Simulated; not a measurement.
ZrN$_{2}$H$_{4}$F$_{2}$: molecular dynamics (part 4 of 4)

ZrN$_{2}$H$_{4}$F$_{2}$; RKS r2SCAN/def2-SVP. It belongs to a series of runs on one base structure; here: dynamics from the last frame of an earlier run.

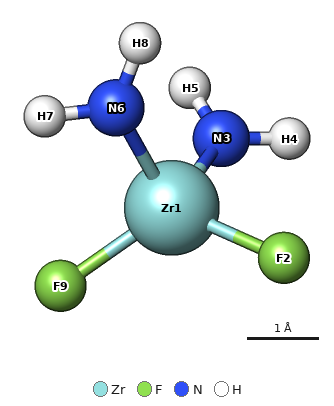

**Figure 1.** The geometry at step 88 of the log (ball-and-stick view, seen at a tilt; atoms are numbered from 1 in the order of the input).

### Trajectory as extended XYZ, continued
```
9
Properties=species:S:1:pos:R:3:forces:R:3 step=75 time_fs=37.5 energy=-9756.21176 temperature=169.6
Zr    0.0306   -0.0342    0.0173   -0.7104   0.4142  -0.0377
F     0.2312    0.1658    1.9094    0.0483  -0.2268   0.2843
N     1.9062    0.1724   -0.6888    0.7748   0.1372  -0.8743
H     2.7740    0.2010   -0.1385   -0.2601   0.0028  -0.2722
H     2.1221    0.4231   -1.6773   -0.0397  -0.2732   0.8997
N    -0.9445    1.6141   -0.6338   -0.4615  -0.2217  -0.4682
H    -1.7745    1.4653   -1.2189    0.0591  -0.1373   0.1443
H    -0.7809    2.6107   -0.6667    0.3116   0.3272   0.2032
F    -1.1294   -1.3661   -0.7865    0.2778  -0.0225   0.1209
9
Properties=species:S:1:pos:R:3:forces:R:3 step=76 time_fs=38.0 energy=-9756.21815 temperature=175.1
Zr    0.0305   -0.0330    0.0167   -0.7182   0.4157  -0.0159
F     0.2316    0.1622    1.9093    0.0490  -0.2205   0.2860
N     1.9054    0.1701   -0.6893    1.0443   0.1304  -0.6156
H     2.7776    0.2009   -0.1331   -0.5061  -0.0139  -0.3992
H     2.1307    0.4194   -1.6724   -0.0425  -0.2431   0.7586
N    -0.9472    1.6148   -0.6335   -0.3030  -0.0332  -0.3952
H    -1.7725    1.4606   -1.2197   -0.0200  -0.1018   0.0871
H    -0.7743    2.6147   -0.6687    0.2345   0.1017   0.1864
F    -1.1279   -1.3662   -0.7844    0.2620  -0.0352   0.1078
9
Properties=species:S:1:pos:R:3:forces:R:3 step=78 time_fs=39.0 energy=-9756.22551 temperature=180.6
Zr    0.0303   -0.0306    0.0156   -0.7223   0.4198   0.0300
F     0.2323    0.1551    1.9091    0.0495  -0.2080   0.2820
N     1.9042    0.1654   -0.6906    1.3318   0.0647  -0.0201
H     2.7807    0.2005   -0.1251   -0.8069  -0.0449  -0.5264
H     2.1476    0.4105   -1.6579    0.0011  -0.1341   0.2758
N    -0.9527    1.6163   -0.6333    0.0291   0.3395  -0.2420
H    -1.7689    1.4507   -1.2211   -0.1756  -0.0261  -0.0316
H    -0.7600    2.6227   -0.6716    0.0631  -0.3506   0.1503
F    -1.1248   -1.3665   -0.7801    0.2302  -0.0603   0.0821
9
Properties=species:S:1:pos:R:3:forces:R:3 step=79 time_fs=39.5 energy=-9756.22689 temperature=181.8
Zr    0.0301   -0.0294    0.0151   -0.7210   0.4224   0.0513
F     0.2327    0.1515    1.9091    0.0496  -0.2018   0.2770
N     1.9039    0.1631   -0.6913    1.3366   0.0135   0.2677
H     2.7794    0.2000   -0.1227   -0.8431  -0.0570  -0.5157
H     2.1558    0.4056   -1.6495    0.0424  -0.0650  -0.0268
N    -0.9555    1.6171   -0.6333    0.1745   0.4759  -0.1741
H    -1.7677    1.4457   -1.2219   -0.2325   0.0160  -0.0787
H    -0.7524    2.6259   -0.6725   -0.0214  -0.5321   0.1294
F    -1.1233   -1.3667   -0.7780    0.2150  -0.0719   0.0699
9
Properties=species:S:1:pos:R:3:forces:R:3 step=80 time_fs=40.0 energy=-9756.22780 temperature=181.5
Zr    0.0299   -0.0282    0.0145   -0.7180   0.4253   0.0699
F     0.2330    0.1478    1.9092    0.0497  -0.1955   0.2704
N     1.9039    0.1607   -0.6920    1.2478  -0.0427   0.5119
H     2.7759    0.1996   -0.1214   -0.7957  -0.0658  -0.4506
H     2.1641    0.4004   -1.6411    0.0899   0.0053  -0.3374
N    -0.9582    1.6180   -0.6333    0.2905   0.5517  -0.1177
H    -1.7670    1.4408   -1.2229   -0.2679   0.0606  -0.1113
H    -0.7449    2.6278   -0.6730   -0.0968  -0.6560   0.1064
F    -1.1218   -1.3669   -0.7759    0.2005  -0.0829   0.0584
9
Properties=species:S:1:pos:R:3:forces:R:3 step=81 time_fs=40.5 energy=-9756.22893 temperature=181.9
Zr    0.0298   -0.0269    0.0139   -0.7138   0.4284   0.0860
F     0.2333    0.1441    1.9093    0.0497  -0.1893   0.2625
N     1.9040    0.1584   -0.6925    1.0784  -0.0957   0.6789
H     2.7706    0.1990   -0.1212   -0.6675  -0.0706  -0.3319
H     2.1726    0.3952   -1.6335    0.1343   0.0681  -0.6218
N    -0.9609    1.6191   -0.6333    0.3679   0.5542  -0.0763
H    -1.7670    1.4360   -1.2242   -0.2778   0.1077  -0.1259
H    -0.7377    2.6280   -0.6733   -0.1580  -0.7096   0.0811
F    -1.1203   -1.3671   -0.7738    0.1867  -0.0933   0.0474
9
Properties=species:S:1:pos:R:3:forces:R:3 step=82 time_fs=41.0 energy=-9756.23057 temperature=184.7
Zr    0.0296   -0.0256    0.0134   -0.7089   0.4312   0.1005
F     0.2336    0.1404    1.9094    0.0497  -0.1831   0.2529
N     1.9044    0.1559   -0.6929    0.8536  -0.1362   0.7385
H     2.7636    0.1983   -0.1218   -0.4718  -0.0712  -0.1685
H     2.1813    0.3901   -1.6272    0.1646   0.1139  -0.8413
N    -0.9634    1.6202   -0.6333    0.3988   0.4807  -0.0541
H    -1.7676    1.4314   -1.2257   -0.2576   0.1580  -0.1186
H    -0.7309    2.6265   -0.6734   -0.2016  -0.6900   0.0538
F    -1.1188   -1.3673   -0.7717    0.1732  -0.1034   0.0368
9
Properties=species:S:1:pos:R:3:forces:R:3 step=84 time_fs=42.0 energy=-9756.23479 temperature=186.3
Zr    0.0291   -0.0231    0.0123   -0.6944   0.4369   0.1251
F     0.2344    0.1328    1.9098    0.0491  -0.1708   0.2294
N     1.9053    0.1511   -0.6934    0.3442  -0.1521   0.4606
H     2.7471    0.1963   -0.1234    0.0542  -0.0595   0.2424
H     2.2002    0.3810   -1.6210    0.1442   0.1264  -0.9607
N    -0.9683    1.6226   -0.6334    0.3338   0.1414  -0.0601
H    -1.7708    1.4239   -1.2298   -0.1446   0.2624  -0.0489
H    -0.7189    2.6192   -0.6735   -0.2329  -0.4601  -0.0037
F    -1.1158   -1.3678   -0.7674    0.1464  -0.1246   0.0158
9
Properties=species:S:1:pos:R:3:forces:R:3 step=85 time_fs=42.5 energy=-9756.23588 temperature=188.0
Zr    0.0288   -0.0218    0.0117   -0.6848   0.4399   0.1365
F     0.2347    0.1290    1.9100    0.0486  -0.1648   0.2157
N     1.9059    0.1486   -0.6935    0.1141  -0.1245   0.1445
H     2.7387    0.1951   -0.1237    0.3363  -0.0486   0.4548
H     2.2101    0.3771   -1.6214    0.0876   0.0917  -0.8478
N    -0.9707    1.6238   -0.6335    0.2525  -0.1075  -0.0789
H    -1.7730    1.4211   -1.2323   -0.0672   0.3128   0.0028
H    -0.7139    2.6137   -0.6735   -0.2198  -0.2632  -0.0329
F    -1.1142   -1.3680   -0.7653    0.1327  -0.1358   0.0052
9
Properties=species:S:1:pos:R:3:forces:R:3 step=86 time_fs=43.0 energy=-9756.23530 temperature=185.4
Zr    0.0286   -0.0205    0.0112   -0.6740   0.4418   0.1484
F     0.2351    0.1251    1.9103    0.0479  -0.1587   0.2006
N     1.9065    0.1461   -0.6937   -0.0524  -0.0775  -0.2301
H     2.7310    0.1939   -0.1227    0.5786  -0.0369   0.6348
H     2.2201    0.3735   -1.6237    0.0062   0.0367  -0.6431
N    -0.9730    1.6251   -0.6336    0.1561  -0.3894  -0.0976
H    -1.7754    1.4190   -1.2347    0.0083   0.3584   0.0541
H    -0.7094    2.6076   -0.6734   -0.1899  -0.0274  -0.0618
F    -1.1126   -1.3682   -0.7632    0.1192  -0.1470  -0.0052
9
Properties=species:S:1:pos:R:3:forces:R:3 step=88 time_fs=44.0 energy=-9756.23136 temperature=180.2
Zr    0.0279   -0.0179    0.0100   -0.6448   0.4386   0.1769
F     0.2358    0.1172    1.9110    0.0460  -0.1464   0.1675
N     1.9076    0.1412   -0.6942   -0.0941   0.0468  -0.9027
H     2.7204    0.1916   -0.1158    0.7964  -0.0213   0.7900
H     2.2396    0.3664   -1.6321   -0.1849  -0.0961  -0.1060
N    -0.9775    1.6272   -0.6339   -0.0275  -0.9278  -0.1199
H    -1.7799    1.4173   -1.2388    0.1216   0.4254   0.1320
H    -0.7019    2.5955   -0.6738   -0.1054   0.4504  -0.1120
F    -1.1094   -1.3688   -0.7590    0.0927  -0.1696  -0.0257
9
Properties=species:S:1:pos:R:3:forces:R:3 step=89 time_fs=44.5 energy=-9756.23068 temperature=180.6
Zr    0.0276   -0.0166    0.0095   -0.6254   0.4336   0.1923
F     0.2361    0.1133    1.9115    0.0447  -0.1401   0.1505
N     1.9081    0.1388   -0.6946    0.0408   0.1108  -1.1087
H     2.7179    0.1905   -0.1095    0.7393  -0.0208   0.7394
H     2.2488    0.3622   -1.6369   -0.2733  -0.1572   0.1602
N    -0.9798    1.6279   -0.6341   -0.0796  -1.1150  -0.1138
H    -1.7816    1.4180   -1.2405    0.1425   0.4422   0.1457
H    -0.6985    2.5908   -0.6744   -0.0691   0.6268  -0.1303
F    -1.1079   -1.3691   -0.7569    0.0801  -0.1803  -0.0353
9
Properties=species:S:1:pos:R:3:forces:R:3 step=90 time_fs=45.0 energy=-9756.23220 temperature=180.7
Zr    0.0272   -0.0153    0.0090   -0.6021   0.4264   0.2088
F     0.2365    0.1093    1.9119    0.0432  -0.1338   0.1332
N     1.9086    0.1363   -0.6952    0.2571   0.1692  -1.1992
H     2.7172    0.1894   -0.1015    0.5820  -0.0262   0.6084
H     2.2574    0.3577   -1.6413   -0.3454  -0.2070   0.3908
N    -0.9820    1.6285   -0.6343   -0.0887  -1.2094  -0.0945
H    -1.7830    1.4198   -1.2417    0.1343   0.4459   0.1387
H    -0.6952    2.5876   -0.6755   -0.0483   0.7255  -0.1417
F    -1.1063   -1.3694   -0.7549    0.0679  -0.1908  -0.0445
9
Properties=species:S:1:pos:R:3:forces:R:3 step=91 time_fs=45.5 energy=-9756.23570 temperature=185.0
Zr    0.0269   -0.0140    0.0085   -0.5749   0.4169   0.2257
F     0.2369    0.1053    1.9124    0.0415  -0.1273   0.1160
N     1.9092    0.1339   -0.6960    0.5194   0.2171  -1.1752
H     2.7179    0.1881   -0.0920    0.3535  -0.0362   0.4171
H     2.2652    0.3528   -1.6449   -0.3952  -0.2417   0.5671
N    -0.9843    1.6289   -0.6345   -0.0554  -1.1997  -0.0672
H    -1.7840    1.4226   -1.2427    0.1035   0.4386   0.1155
H    -0.6920    2.5862   -0.6770   -0.0488   0.7332  -0.1458
F    -1.1047   -1.3697   -0.7528    0.0563  -0.2009  -0.0532
9
Properties=species:S:1:pos:R:3:forces:R:3 step=92 time_fs=46.0 energy=-9756.24020 temperature=188.9
Zr    0.0265   -0.0126    0.0079   -0.5433   0.4057   0.2427
F     0.2373    0.1013    1.9128    0.0395  -0.1207   0.0981
N     1.9098    0.1315   -0.6969    0.7880   0.2505  -1.0504
H     2.7194    0.1867   -0.0815    0.0884  -0.0490   0.1900
H     2.2721    0.3471   -1.6471   -0.4186  -0.2594   0.6784
N    -0.9867    1.6291   -0.6348    0.0198  -1.0962  -0.0316
H    -1.7848    1.4265   -1.2434    0.0506   0.4211   0.0764
H    -0.6890    2.5864   -0.6789   -0.0702   0.6582  -0.1426
F    -1.1031   -1.3701   -0.7508    0.0457  -0.2100  -0.0611
9
Properties=species:S:1:pos:R:3:forces:R:3 step=94 time_fs=47.0 energy=-9756.24856 temperature=195.6
Zr    0.0257   -0.0099    0.0069   -0.4674   0.3780   0.2777
F     0.2382    0.0932    1.9139    0.0349  -0.1077   0.0574
N     1.9116    0.1269   -0.6992    1.1952   0.2649  -0.5822
H     2.7227    0.1834   -0.0600   -0.4118  -0.0744  -0.2624
H     2.2830    0.3341   -1.6470   -0.3783  -0.2434   0.6832
N    -0.9914    1.6290   -0.6352    0.2674  -0.6706   0.0536
H    -1.7860    1.4372   -1.2443   -0.1060   0.3608  -0.0375
H    -0.6836    2.5909   -0.6836   -0.1619   0.3175  -0.1156
F    -1.0998   -1.3711   -0.7468    0.0280  -0.2250  -0.0743
9
Properties=species:S:1:pos:R:3:forces:R:3 step=95 time_fs=47.5 energy=-9756.25162 temperature=198.3
Zr    0.0253   -0.0086    0.0063   -0.4251   0.3610   0.2944
F     0.2387    0.0892    1.9144    0.0323  -0.1011   0.0351
N     1.9128    0.1246   -0.7005    1.2858   0.2440  -0.2713
H     2.7233    0.1814   -0.0499   -0.6004  -0.0838  -0.4490
H     2.2869    0.3268   -1.6445   -0.3121  -0.2108   0.5706
N    -0.9938    1.6288   -0.6354    0.3986  -0.4036   0.0841
H    -1.7869    1.4439   -1.2449   -0.1819   0.3248  -0.0910
H    -0.6815    2.5944   -0.6863   -0.2183   0.1001  -0.0935
F    -1.0982   -1.3717   -0.7448    0.0211  -0.2305  -0.0794
9
Properties=species:S:1:pos:R:3:forces:R:3 step=96 time_fs=48.0 energy=-9756.25412 temperature=199.9
Zr    0.0249   -0.0072    0.0058   -0.3812   0.3418   0.3094
F     0.2392    0.0852    1.9150    0.0297  -0.0945   0.0119
N     1.9142    0.1224   -0.7018    1.2839   0.2065   0.0605
H     2.7225    0.1792   -0.0409   -0.7258  -0.0894  -0.5890
H     2.2899    0.3190   -1.6406   -0.2193  -0.1655   0.3919
N    -0.9961    1.6285   -0.6356    0.5060  -0.1383   0.0941
H    -1.7885    1.4514   -1.2458   -0.2375   0.2890  -0.1280
H    -0.6798    2.5981   -0.6894   -0.2713  -0.1147  -0.0674
F    -1.0966   -1.3723   -0.7428    0.0155  -0.2350  -0.0835
9
Properties=species:S:1:pos:R:3:forces:R:3 step=98 time_fs=49.0 energy=-9756.25934 temperature=202.6
Zr    0.0240   -0.0044    0.0047   -0.2913   0.2979   0.3308
F     0.2402    0.0771    1.9161    0.0249  -0.0811  -0.0356
N     1.9175    0.1180   -0.7043    0.9976   0.0951   0.6980
H     2.7153    0.1742   -0.0273   -0.7573  -0.0867  -0.6927
H     2.2946    0.3023   -1.6302    0.0228  -0.0524  -0.1098
N    -1.0003    1.6278   -0.6360    0.6055   0.2944   0.0471
H    -1.7933    1.4682   -1.2488   -0.2720   0.2213  -0.1393
H    -0.6785    2.6042   -0.6960   -0.3383  -0.4483  -0.0098
F    -1.0934   -1.3737   -0.7389    0.0081  -0.2403  -0.0888
9
Properties=species:S:1:pos:R:3:forces:R:3 step=99 time_fs=49.5 energy=-9756.26278 temperature=206.6
Zr    0.0236   -0.0030    0.0043   -0.2470   0.2728   0.3352
F     0.2408    0.0731    1.9166    0.0228  -0.0741  -0.0585
N     1.9194    0.1158   -0.7054    0.7313   0.0324   0.9431
H     2.7089    0.1714   -0.0231   -0.6590  -0.0780  -0.6461
H     2.2970    0.2937   -1.6249    0.1509   0.0037  -0.3824
N    -1.0023    1.6275   -0.6361    0.5896   0.4317  -0.0053
H    -1.7965    1.4773   -1.2508   -0.2534   0.1875  -0.1152
H    -0.6790    2.6058   -0.6995   -0.3416  -0.5352   0.0189
F    -1.0917   -1.3745   -0.7371    0.0064  -0.2408  -0.0898
9
Properties=species:S:1:pos:R:3:forces:R:3 step=100 time_fs=50.0 energy=-9756.26674 temperature=210.0
Zr    0.0232   -0.0016    0.0038   -0.2040   0.2465   0.3363
F     0.2414    0.0690    1.9171    0.0209  -0.0670  -0.0810
N     1.9214    0.1136   -0.7063    0.4105  -0.0248   1.0922
H     2.7009    0.1684   -0.0205   -0.4913  -0.0648  -0.5362
H     2.2996    0.2850   -1.6205    0.2638   0.0499  -0.6205
N    -1.0042    1.6272   -0.6363    0.5265   0.5078  -0.0759
H    -1.8004    1.4869   -1.2530   -0.2098   0.1534  -0.0705
H    -0.6804    2.6060   -0.7028   -0.3220  -0.5603   0.0458
F    -1.0901   -1.3752   -0.7352    0.0054  -0.2406  -0.0902
```

This output came from the following input.

### The input
```yaml
crystal:
  periodic: [false, false, false]
  atoms:
    - { symbol: Zr, position_ang: [0.027001, -0.083284, 0.043399] }
    - { symbol: F, position_ang: [0.197849, 0.318327, 1.927083] }
    - { symbol: "N", position_ang: [1.872279, 0.240021, -0.723277] }
    - { symbol: H, position_ang: [2.758216, 0.183537, -0.220461] }
    - { symbol: H, position_ang: [2.142606, 0.528329, -1.694921] }
    - { symbol: "N", position_ang: [-0.863055, 1.56987, -0.691098] }
    - { symbol: H, position_ang: [-1.795839, 1.759101, -1.076211] }
    - { symbol: H, position_ang: [-0.37482, 2.401509, -0.395224] }
    - { symbol: F, position_ang: [-1.124054, -1.343904, -0.852018] }
basis:
  gaussian: { orbitals: def2-SVP }
hamiltonian:
  xc: r2scan
md:
  timestep: 0.5
  n_steps: 100
  ensemble: nvt_langevin
  temperature: 50.0
  initial_velocities: maxwell_boltzmann
  seed: 846770
  friction: 0.001
```

Command:
```bash
dft run input.yaml --threads 2 --pin off --max-ram 3072MiB --backend cpu --events-out ev --progress --plain --runs-dir out
```

### Summary

| quantity | value |
| --- | --- |
| outcome | finished |
| mean temperature over the second half | 166 K |
| trajectory | 100 steps, 50 fs |
| ensemble | nvt_langevin |
| temperature in the input | 50.0 K |
| time step | 0.5 fs |
| potential energy (last step) | −9756.2668 eV |
| mean-field energy (last step) | −9756.2668 eV |
| largest force (length of the vector) (last step) | 1.167 eV/Å |
| hardware | 2 threads of Intel Xeon (Granite Rapids), 32 GiB of memory available, shared host |
| wall time | 3.2 min (CPU time 6.2 min) |
| peak memory | 0.19 GiB |

### Remarks

So short a trajectory is not equilibrated. The logged temperature at the start can lie below the typed one, since it is counted over all degrees of freedom. The mean temperature stays far from the 50 K of the thermostat over the second half: the run isn't equilibrated.
